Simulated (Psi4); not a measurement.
**C2H5N (SMILES CC[N]) at UB2PLYP/6-311+G(d,p) (density fitting for correlation)**

What is the energy change on altering one bond length of C2H5N at UB2PLYP/6-311+G** (density fitting for correlation)? 

The results are computed with Psi4 1.11.

2 further runs of the same task are left out: 2 set aside as unsound or not needed.

### Step 1. The structure to begin with

C2H5N has 8 atoms, charge 0, and is taken as a triplet. SMILES: `CC[N]`. Geometry: relaxed at GFN2-xTB.

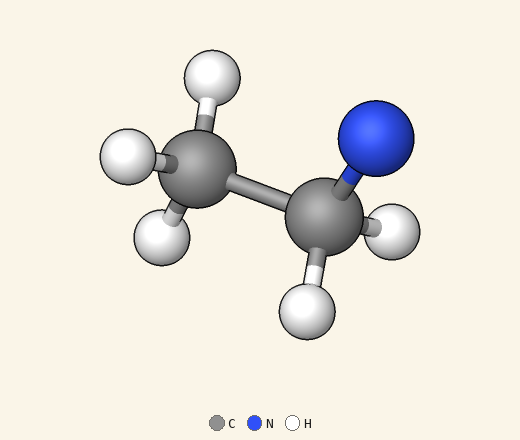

The structure, seen from a chosen angle (carbon grey, nitrogen blue, hydrogen white).

### Step 2. The energy at UB2PLYP/6-311+G(d,p) (density fitting for correlation)

File c2h5n.json:

```json
{
 "schema_name": "qcschema_input",
 "schema_version": 1,
 "molecule": {
  "schema_name": "qcschema_molecule",
  "schema_version": 2,
  "symbols": ["C", "C", "N", "H", "H", "H", "H", "H"],
  "geometry": [-0.83138501, 1.1129353, -0.56761704, 0.75262122, -1.0867437, 0.54297501, 3.22801127, -0.55584404, 0.8314228, -2.79437582, 0.53311064, -0.7279603, -0.10542782, 1.61393949, -2.42143836, -0.69269801, 2.74940033, 0.66421984, 0.52364311, -2.74940033, -0.71359838, -0.08037005, -1.61739769, 2.39201533],
  "molecular_charge": 0,
  "molecular_multiplicity": 3,
  "fix_symmetry": "c1",
  "fix_com": true,
  "fix_orientation": true
 },
 "driver": "energy",
 "model": {
  "method": "b2plyp",
  "basis": "6-311+G**"
 },
 "keywords": {
  "reference": "uks",
  "puream": true,
  "e_convergence": 1e-09,
  "d_convergence": 1e-08,
  "scf_type": "pk",
  "dft_radial_points": 99,
  "dft_spherical_points": 590,
  "num_frozen_docc": 3,
  "maxiter": 200
 }
}
```

Run with:

```bash
$ psi4 --qcschema c2h5n.json -n 1 --memory 1600MB
```

stdout, shortened:

```text
[...]
  Running in c1 symmetry.
[...]
  Nuclear repulsion =   69.599841783691275
[...]
  Multiplicity = 3
[...]
  Nalpha       = 13
  Nbeta        = 11
[...]
    Number of basis functions: 96
[...]
   @UKS iter   1:  -133.42827748452248   -5.90869e-01   6.01078e-03 DIIS/ADIIS
[...]
   @UKS iter  14:  -133.61854473490880   -2.70006e-12   4.14529e-09 DIIS
[...]
   @S^2 Observed:                2.013937968E+00
[...]
    Orbital Energies [Eh]
    ---------------------
    Alpha Occupied:
       1A    -14.877348     2A    -10.646728     3A    -10.622225
       4A     -1.052274     5A     -0.842674     6A     -0.689393
       7A     -0.567378     8A     -0.526545     9A     -0.479375
      10A     -0.458381    11A     -0.438504    12A     -0.343140
      13A     -0.342751
    Alpha Virtual:
      14A      0.033999    15A      0.052576    16A      0.063599
      17A      0.067521    18A      0.097692    19A      0.100192
      20A      0.101505    21A      0.144578    22A      0.165412
      23A      0.172196    24A      0.200840    25A      0.216844
[...]
  @UKS Final Energy:  -133.61854473490880
   => Energetics <=
    Nuclear Repulsion Energy =             69.5998417836912751
    One-Electron Energy =                -316.9698143919018207
    Two-Electron Energy =                 123.1321323436852708
    DFT Exchange-Correlation Energy =      -9.3807044703834936
    Empirical Dispersion Energy =           0.0000000000000000
    VV10 Nonlocal Energy =                  0.0000000000000000
    Total Energy =                       -133.6185447349087951
[...]
 Multipole Moments:
 ------------------------------------------------------------------------------------
     Multipole            Electronic (a.u.)      Nuclear  (a.u.)        Total (a.u.)
 ------------------------------------------------------------------------------------
 L = 1.  Multiply by 2.5417464519 to convert [e a0] to [Debye]
 Dipole X            :        -19.8750439           18.9742676           -0.9007763
 Dipole Y            :          3.0807691           -3.2041062           -0.1233372
 Dipole Z            :         -4.9957784            4.8653455           -0.1304329
 Magnitude           :                                                    0.9184894
[...]
```

The result, in JSON:

```text
{
 "driver": "energy",
 "model": {
  "method": "b2plyp",
  "basis": "6-311+G**"
 },
 "success": true,
 "return_result": -133.75554577158843,
 "properties": {
  "calcinfo_nbasis": 96,
  "calcinfo_nmo": 96,
  "calcinfo_nalpha": 13,
  "calcinfo_nbeta": 11,
  "calcinfo_natom": 8,
  "nuclear_repulsion_energy": 69.59984178369128,
  "return_energy": -133.75554577158843,
  "scf_one_electron_energy": -316.9698143919018,
  "scf_two_electron_energy": 123.13213234368527,
  "scf_xc_energy": -9.380704470383494,
  "scf_dipole_moment": [-0.9007762941200816, -0.12333715729956296, -0.1304328529518859],
  "scf_total_energy": -133.6185447349088,
  "scf_iterations": 14
 }
}
```

It took 47 s on 1 thread of Intel Xeon Platinum 8259CL at 2.50GHz (Skylake/Cascade Lake), shared host; peak memory 0.78 GiB.

### Step 3. The distorted shape

File job.inp:

```
memory 1600 MB

molecule system {
  0 3
  C     -3.80180582     0.47586516    -0.91374872
  C     -2.21779959    -1.72381384     0.19684332
  N      3.22801127    -0.55584404     0.83142280
  H     -5.76479663    -0.10395950    -1.07409198
  H     -3.07584863     0.97686935    -2.76757005
  H     -3.66311882     2.11233019     0.31808815
  H     -2.44677770    -3.38647047    -1.05973006
  H     -3.05079086    -2.25446783     2.04588364
  units au
  symmetry c1
  no_reorient
  no_com
}

set reference uks
set puream true
set e_convergence 1e-09
set d_convergence 1e-08
set scf_type pk
set dft_radial_points 99
set dft_spherical_points 590
set num_frozen_docc 3
set maxiter 200

result, w = energy('b2plyp/6-311+G**', return_wfn=True)
```

Run with:

```bash
$ psi4 -i job.inp -o job.out -n 1
```

job.out, shortened:

```text
[...]
  Running in c1 symmetry.
[...]
  Nuclear repulsion =   54.486809968999282
[...]
  Multiplicity = 3
[...]
  Nalpha       = 13
  Nbeta        = 11
[...]
    Number of basis functions: 96
[...]
   @UKS iter   1:  -133.03463044132292   -9.46124e-01   8.15414e-03 ADIIS/DIIS
[...]
   @UKS iter  21:  -133.50826683733794   -3.69482e-12   8.17237e-09 DIIS
[...]
   @S^2 Observed:                2.949660987E+00
[...]
    Orbital Energies [Eh]
    ---------------------
    Alpha Occupied:
       1A    -14.939265     2A    -10.621430     3A    -10.609934
       4A     -0.941643     5A     -0.848825     6A     -0.676568
       7A     -0.507214     8A     -0.476573     9A     -0.431532
      10A     -0.431352    11A     -0.428731    12A     -0.416658
      13A     -0.407244
    Alpha Virtual:
      14A     -0.004992    15A      0.040121    16A      0.059656
      17A      0.073916    18A      0.080027    19A      0.107824
      20A      0.109507    21A      0.113431    22A      0.144621
      23A      0.154405    24A      0.165634    25A      0.182330
[...]
  @UKS Final Energy:  -133.50826683733794
   => Energetics <=
    Nuclear Repulsion Energy =             54.4868099689992818
    One-Electron Energy =                -287.0385328321567613
    Two-Electron Energy =                 108.3438239836576429
    DFT Exchange-Correlation Energy =      -9.3003679578381178
    Empirical Dispersion Energy =           0.0000000000000000
    VV10 Nonlocal Energy =                  0.0000000000000000
    Total Energy =                       -133.5082668373379420
[...]
 Multipole Moments:
 ------------------------------------------------------------------------------------
     Multipole            Electronic (a.u.)      Nuclear  (a.u.)        Total (a.u.)
 ------------------------------------------------------------------------------------
 L = 1.  Multiply by 2.5417464519 to convert [e a0] to [Debye]
 Dipole X            :         31.1318890          -31.5228862           -0.3909972
 Dipole Y            :         14.0189360          -14.0342986           -0.0153626
 Dipole Z            :          0.9485875           -1.0188931           -0.0703056
 Magnitude           :                                                    0.3975647
[...]
```

Wall time 66 s (1 thread of Intel Xeon Platinum 8259CL at 2.50GHz (Skylake/Cascade Lake), shared host); peak memory 0.75 GiB.

### Step 4. What came out

Level: UB2PLYP/6-311+G** (density fitting for correlation), 3 core orbitals frozen.

| quantity | value |
| --- | --- |
| first shape: total energy | -133.75555 Eh |
| first shape: HOMO energy (SCF part's orbitals) (highest over α and β) | -9.33 eV |
| first shape: LUMO energy (SCF part's orbitals) (lowest over α and β) | -0.21 eV |
| first shape: ⟨S²⟩ | 2.014 |
| distorted shape: total energy | -133.62837 Eh |
| distorted shape: HOMO energy (SCF part's orbitals) (highest over α and β) | -8.49 eV |
| distorted shape: LUMO energy (SCF part's orbitals) (lowest over α and β) | -0.33 eV |
| distorted shape: ⟨S²⟩ | 2.950 |
| energy change with the C2–N3 bond stretched from 1.348 to 2.966 Å | 3.461 eV |

With the C2–N3 bond stretched from 1.348 to 2.966 Å the energy rises by 3.46 eV (334 kJ/mol). The first shape isn't relaxed at this level, so the change isn't measured from a minimum. ⟨S²⟩ (distorted shape) is 2.95 where a pure triplet has 2.00: the reference is spin-contaminated.
